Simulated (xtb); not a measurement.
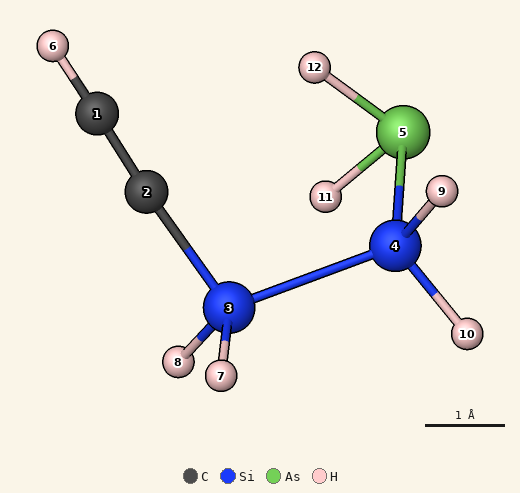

**Figure 1.** The input geometry (ball-and-stick view, seen at a tilt; atoms are numbered from 1 in the order of the input). Bond lengths as drawn: As–H 1.50 Å, As–Si 2.33 Å, C–C 1.20 Å, C–H 1.05 Å, C–Si 1.85 Å, H–Si 1.47 to 1.48 Å and Si–Si 2.33 Å.

**Run report: C$_{2}$H$_{7}$AsSi$_{2}$ (charge +1), energy and gradient calculation**

System: C$_{2}$H$_{7}$AsSi$_{2}$, charge +1, multiplicity 2.
Method: GFN1-xTB (xtb 6.7.1).

The geometry is that of the parent species in another charge or spin state. The geometry comes from this level: GFN2-xTB.

Input (coord):
```
$coord
     -0.655470403588      4.541484309007      2.651947156994  c
     -0.477477099909      2.276042836283      2.625283121375  c
     -0.118712595149     -1.197935184923      2.404922157982  si
      1.690945833576     -2.058138516852     -1.512839146330  si
     -0.607433565500     -0.633322813407     -4.998816928428  as
     -0.829929919413      6.522521999975      2.703291015800  h
      1.334600178256     -1.980489670392      4.637898135885  h
     -2.688645638334     -2.238928615195      2.665118548082  h
      4.246592547259     -0.954935302557     -1.680646826197  h
      2.104701368563     -4.802852329304     -1.810867853445  h
     -3.072562397813     -1.417842614045     -3.823445073433  h
     -0.926627205210      1.944414798672     -3.861863205546  h
$end
```

Hardware: 1 thread of Intel Xeon (Granite Rapids), 128 GiB of memory available, shared host.

Command:
```bash
xtb coord --json --chrg 1 -u 1 --grad --gfn1 > run.log 2> xtb.err
```

Log:
```
* xtb version 6.7.1
   ID    Z sym.   atoms
    1    6 c      1, 2
    2   14 si     3, 4
    3   33 as     5
    4    1 h      6-12

           -------------------------------------------------
          |                Calculation Setup                |
           -------------------------------------------------

          program call               : xtb coord --json --chrg 1 -u 1 --grad --gfn1
          coordinate file            : coord
          omp threads                :                     1

########################################################################
[WARNING] Please study the warnings concerning your input carefully
-1- prog_main_parseArguments: The use of '--gfn1' is discouraged, please use '--gfn 1' next time
########################################################################

           -------------------------------------------------
          |                 G F N 1 - x T B                 |
           -------------------------------------------------

      * Hamiltonian:
        H0-scaling (s, p, d)           1.850000    2.250000    2.000000
        zeta-weighting                 0.000000
      * Dispersion:
        s8                             2.400000
        a1                             0.630000
        a2                             5.000000
        s9                             0.000000
      * Repulsion:
        kExp                           1.500000
        rExp                           1.000000
      * Coulomb:
        alpha                          2.000000
        third order                    atomic
        anisotropic                    false
      * Halogen bond correction:
        rad-scale                      1.300000
        damping                        0.440000

          ...................................................
          :                      SETUP                      :
          :.................................................:
          :  # basis functions                  52          :
          :  # atomic orbitals                  49          :
          :  # shells                           27          :
          :  # electrons                        27          :
          :  # halogen bonds                     0          :
          :  max. iterations                   250          :
          :  Hamiltonian                  GFN1-xTB          :
          :  restarted?                      false          :
          :  GBSA solvation                  false          :
          :  PC potential                    false          :
          :  electronic temp.          300.0000000     K    :
          :  accuracy                    1.0000000          :
          :  -> integral cutoff          0.2500000E+02      :
          :  -> integral neglect         0.1000000E-07      :
          :  -> SCF convergence          0.1000000E-05 Eh   :
          :  -> wf. convergence          0.2000000E-04 e    :
          :  Broyden damping             0.4000000          :
          :  net charge                          1          :
          :  unpaired electrons                  1          :
          ...................................................

 iter      E             dE          RMSdq      gap      omega  full diag
   1    -13.6729884 -0.136730E+02  0.661E+00    3.97       0.0  T
   2    -13.6529405  0.200479E-01  0.393E+00    3.40       1.0  T
   3    -12.9597989  0.693142E+00  0.520E+00    1.50       1.0  T
   4    -13.7098280 -0.750029E+00  0.588E-01    3.63       1.0  T
   5    -13.7142716 -0.444361E-02  0.238E-01    3.70       1.0  T
   6    -13.7147519 -0.480355E-03  0.954E-02    3.69       1.0  T
   7    -13.7145532  0.198782E-03  0.102E-01    3.70       1.0  T
   8    -13.7147032 -0.150036E-03  0.581E-02    3.69       1.0  T
   9    -13.7147828 -0.795913E-04  0.131E-02    3.69       2.2  T
  10    -13.7147846 -0.184941E-05  0.491E-03    3.69       5.9  T
  11    -13.7147849 -0.298209E-06  0.128E-03    3.69      22.5  T
  12    -13.7147849 -0.139626E-07  0.247E-04    3.69     116.7  T
  13    -13.7147849 -0.137455E-08  0.407E-05    3.69     709.3  T
  14    -13.7147849 -0.505374E-11  0.156E-05    3.69    1853.3  T

   *** convergence criteria satisfied after 14 iterations ***

         #    Occupation            Energy/Eh            Energy/eV
      -------------------------------------------------------------
         1        2.0000           -0.9155575             -24.9136
       ...           ...                  ...                  ...
         8        2.0000           -0.6412869             -17.4503
         9        2.0000           -0.6390352             -17.3890
        10        2.0000           -0.6370732             -17.3356
        11        2.0000           -0.6286248             -17.1058
        12        2.0000           -0.6203280             -16.8800
        13        2.0000           -0.5995582             -16.3148
        14        1.0000           -0.5709949             -15.5376 (HOMO)
        15                         -0.4354662             -11.8496 (LUMO)
        16                         -0.4327702             -11.7763
        17                         -0.4126864             -11.2298
        18                         -0.4073851             -11.0855
        19                         -0.4023069             -10.9473
       ...                                ...                  ...
        49                          1.4368957              39.0999
      -------------------------------------------------------------
                  HL-Gap            0.1355287 Eh            3.6879 eV
             Fermi-level           -0.5442536 Eh          -14.8099 eV

 SCC (total)                   0 d,  0 h,  0 min,  0.011 sec
 SCC setup                      ...        0 min,  0.000 sec (  0.510%)
 Dispersion                     ...        0 min,  0.000 sec (  0.239%)
 classical contributions        ...        0 min,  0.000 sec (  0.105%)
 integral evaluation            ...        0 min,  0.003 sec ( 22.981%)
 iterations                     ...        0 min,  0.004 sec ( 31.894%)
 molecular gradient             ...        0 min,  0.005 sec ( 43.261%)
 printout                       ...        0 min,  0.000 sec (  0.961%)

         :::::::::::::::::::::::::::::::::::::::::::::::::::::
         ::                     SUMMARY                     ::
         :::::::::::::::::::::::::::::::::::::::::::::::::::::
         :: total energy             -13.516343792318 Eh    ::
         :: gradient norm              0.061295649780 Eh/a0 ::
         :: HOMO-LUMO gap              3.687924113870 eV    ::
         ::.................................................::
         :: SCC energy               -13.714784943432 Eh    ::
         :: -> electrostatic           0.093033443839 Eh    ::
         :: repulsion energy           0.203994543077 Eh    ::
         :: dispersion energy         -0.005553391963 Eh    ::
         :: halogen bond corr.         0.000000000000 Eh    ::
         :: add. restraining           0.000000000000 Eh    ::
         :: total charge               1.000000000000 e     ::
         :::::::::::::::::::::::::::::::::::::::::::::::::::::

           -------------------------------------------------
          |                Property Printout                |
           -------------------------------------------------

    * Orbital Energies and Occupations

         #    Occupation            Energy/Eh            Energy/eV
      -------------------------------------------------------------
         1        2.0000           -0.9155575             -24.9136
         2        2.0000           -0.8281262             -22.5345
         3        2.0000           -0.7910517             -21.5256
         4        2.0000           -0.7737668             -21.0553
         5        2.0000           -0.7198248             -19.5874
         6        2.0000           -0.6727526             -18.3065
         7        2.0000           -0.6498491             -17.6833
         8        2.0000           -0.6412869             -17.4503
         9        2.0000           -0.6390352             -17.3890
        10        2.0000           -0.6370732             -17.3356
        11        2.0000           -0.6286248             -17.1058
        12        2.0000           -0.6203280             -16.8800
        13        2.0000           -0.5995582             -16.3148
        14        1.0000           -0.5709949             -15.5376 (HOMO)
        15                         -0.4354662             -11.8496 (LUMO)
        16                         -0.4327702             -11.7763
        17                         -0.4126864             -11.2298
        18                         -0.4073851             -11.0855
        19                         -0.4023069             -10.9473
        20                         -0.3701355             -10.0719
        21                         -0.3473915              -9.4530
        22                         -0.3400507              -9.2532
        23                         -0.3221269              -8.7655
        24                         -0.3029010              -8.2424
        25                         -0.2588261              -7.0430
       ...                                ...                  ...
        49                          1.4368957              39.0999
      -------------------------------------------------------------
                  HL-Gap            0.1355287 Eh            3.6879 eV
             Fermi-level           -0.5442536 Eh          -14.8099 eV

  Mulliken/CM5 charges         n(s)   n(p)   n(d)
     1c     0.05912  0.00854   1.132  2.809  0.000
     2c    -0.11124 -0.07738   1.153  2.958  0.000
     3si    0.37780  0.16984   1.343  1.668  0.612
     4si    0.38170  0.18430   1.393  1.674  0.552
     5as    0.12408  0.02511   1.796  3.034  0.047
     6h     0.10160  0.15680   0.898  0.000  0.000
     7h     0.00406  0.08872   0.996  0.000  0.000
     8h    -0.01752  0.06649   1.018  0.000  0.000
     9h    -0.02990  0.05393   1.030  0.000  0.000
    10h    -0.02797  0.05546   1.028  0.000  0.000
    11h     0.07053  0.13518   0.929  0.000  0.000
    12h     0.06774  0.13301   0.932  0.000  0.000

Wiberg/Mayer (AO) data.
largest (>0.10) Wiberg bond orders for each atom

 ---------------------------------------------------------------------------
     #   Z sym  total        # sym  WBO       # sym  WBO       # sym  WBO
 ---------------------------------------------------------------------------
     1   6 c    3.960 --     2 c    2.738     6 h    0.970     3 si   0.205
     2   6 c    3.952 --     1 c    2.738     3 si   1.090
     3  14 si   4.003 --     2 c    1.090     8 h    0.867     7 h    0.860
                             4 si   0.743     1 c    0.205     5 as   0.137
     4  14 si   3.852 --     5 as   1.028     9 h    0.883    10 h    0.882
                             3 si   0.743
     5  33 as   3.150 --     4 si   1.028    12 h    0.918    11 h    0.916
                             3 si   0.137
     6   1 h    0.985 --     1 c    0.970
     7   1 h    0.991 --     3 si   0.860
     8   1 h    0.992 --     3 si   0.867
     9   1 h    0.990 --     4 si   0.883
    10   1 h    0.988 --     4 si   0.882
    11   1 h    0.993 --     5 as   0.916
    12   1 h    0.995 --     5 as   0.918
 ---------------------------------------------------------------------------

Topologies differ in total number of bonds
Writing topology from bond orders to xtbtopo.mol

 dipole moment from electron density (au)
     X       Y       Z
   0.1281  -0.5474  -0.5637  total (Debye):    2.024

           -------------------------------------------------
          | TOTAL ENERGY              -13.516343792318 Eh   |
          | GRADIENT NORM               0.061295649780 Eh/α |
          | HOMO-LUMO GAP               3.687924113870 eV   |
           -------------------------------------------------

------------------------------------------------------------------------
------------------------------------------------------------------------
 total:
 *  cpu-time:     0 d,  0 h,  0 min,  0.017 sec
 * ratio c/w:     1.000 speedup
 SCF:
 *  cpu-time:     0 d,  0 h,  0 min,  0.011 sec
 * ratio c/w:     1.000 speedup
```

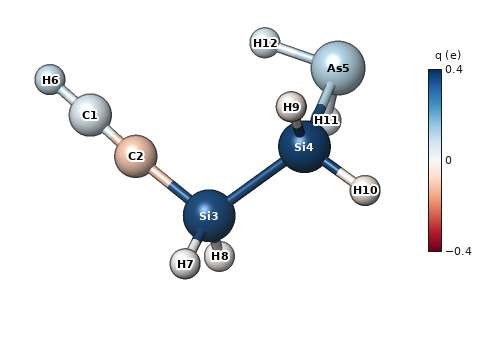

**Figure 2.** Mulliken charges, as the colour of each atom (ball-and-stick view, seen at a tilt; atoms are numbered from 1 in the order of the input). By element: C −0.11 to +0.06, Si +0.38, As +0.12 and H −0.03 to +0.10 e.

Key numbers:

| quantity | value |
| --- | --- |
| outcome | converged |
| electrons treated | 27 |
| total energy | −13.516344 hartree |
| dispersion energy | −0.005553 hartree |
| basis functions | 52 |
| largest force | 1.882 eV/Å |
| peak memory | 0.068 GiB |
